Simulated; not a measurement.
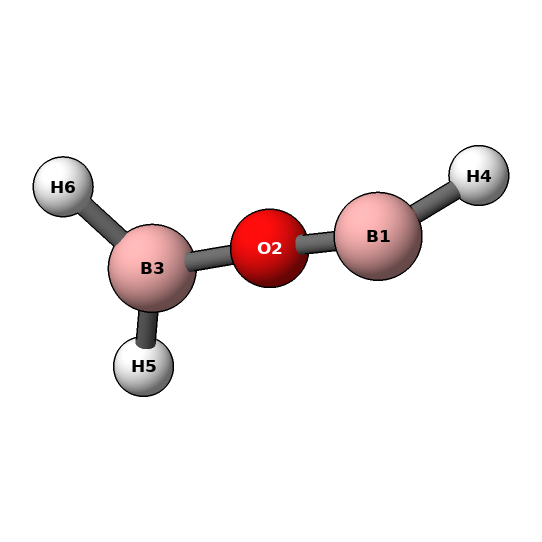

The questions are on Mulliken charges. The species is neutral and a spin doublet. The geometry was computed by an optimisation with PBE0-D4/def2-TZVP. No frequency run is at hand to confirm it as a minimum. Level of theory: UKS PBE0-D4/def2-TZVP.

Give the Mulliken charges atom by atom.

| atom | value (e) |
| --- | --- |
| B1 | 0.00 |
| O2 | −0.14 |
| B3 | 0.07 |
| H4 | 0.04 |
| H5 | 0.01 |
| H6 | 0.01 |

Mulliken values depend strongly on the basis set and can even reverse the polarity of a bond.

Timing: the PBE0-D4/def2-TZVP relaxation behind this (6 atoms in its input) took 14 s (wall time) on 2 threads of Intel Xeon. The host was shared, so the time is rough. The program was a development build.
